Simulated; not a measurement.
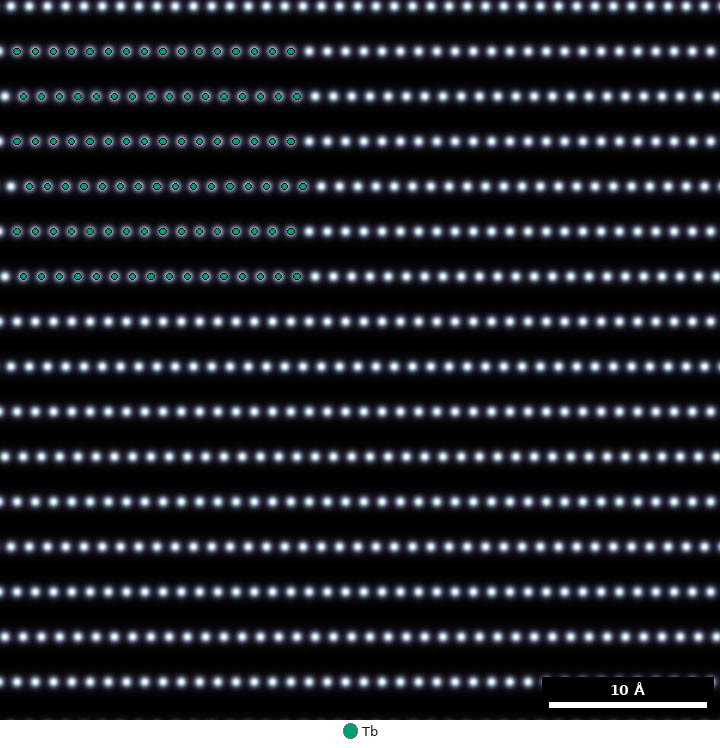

Dark-field STEM-like image of Tb (P6_3/mmc, No. 194) along [310]. Simulated incoherent Z contrast: every atom adds Z^1.8 spread by a probe of 0.54 Å full width; channelling and multiple scattering are left out. The probe carries 25 % of its weight in a tail 2.5 times as wide. Model: the geometry given to an electronic-structure calculation, possibly off equilibrium; the starting structure was generated, so it need not be a known form of this composition.

Coloured dots in one corner mark the columns of the model.

What can be read from this image?

Answer. The columns repeat on a rectangular net of 1.17 × 11.51 Å (plane group p2mg). All columns are alike (Tb). The shortest distance between visible columns is 1.17 Å in projection. Along the beam the structure repeats every 9.43 Å (by the cell; the image doesn't show it).

The PBE single point with spin-orbit coupling behind this (4 atoms in its input) was stopped at its time limit after 5.4 min of wall time on 4 threads (processor not recorded). The program was a development build.
